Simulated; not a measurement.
This input was run:

```
crystal:
  lattice:
    - [1.8132943957, 1.0469060075, 5.2649719061]
    - [-1.8132943957, 1.0469060075, 5.2649719061]
    - [0.0, -2.0938120149, 5.2649719061]
  atoms:
    - { symbol: Os, position: [0.0, 0.0, 0.0] }
    - { symbol: Cl, position: [0.2596083095, 0.2596083095, 0.2596083095] }
    - { symbol: Cl, position: [0.7403916905, 0.7403916905, 0.7403916905] }
basis:
  ecutwfc: 420
kpoints:
  mp_grid: { grid: [9, 9, 9] }
hamiltonian:
  xc: pbe
  dispersion: d3bj
scf:
  occupations: { method: gaussian, width: 0.01 }
  n_extra_bands: 12
output:
  eigenvalues: true
  optics: { e_range: [0, 14], sigma: 0.1, nscf_kmesh: { grid: [15, 15, 15] } }
checkpoint:
  read: start.run
  write: ck
  compress: false
  write_wavefunctions: false
  write_every: 100000
```

What does the optical spectrum look like?

The smallest direct gap is 1.20 eV; Im ε reaches a twentieth of its peak at about 1.3 eV. The most prominent peaks of Im ε (xx = yy) lie at 2.5 eV (16), 5.9 eV (15), 6.5 eV (12) and 9.0 eV (7.3). For zz they lie at 2.5 eV (1.2), 6.7 eV (10), 8.5 eV (7.3) and 9.0 eV (7.5). Two diagonal components agree and the third differs: the response is uniaxial. It absorbs visible light at this level: direct transitions start below the visible range, in the infrared (semilocal gaps are too small, so the true onset lies higher).

Independent particles: no excitons or local fields. Re ε holds only the bands summed; completed, the static electronic values are 9.74 and 5.37. Spin-orbit coupling is left out, which matters for Os.

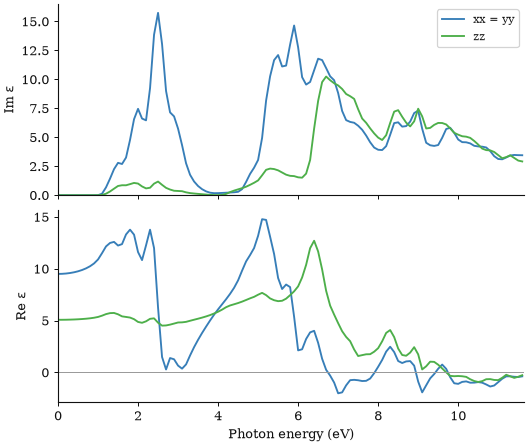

Imaginary and real parts of the dielectric function from interband transitions, 15×15×15 mesh, 0.1 eV broadening.

Figure made from data computed with an electronic-structure code.

Run time: the PBE+D3(BJ) single point behind this (3 atoms in its input) took 45 s of wall time on 2 threads (processor not recorded). The program was a development build.
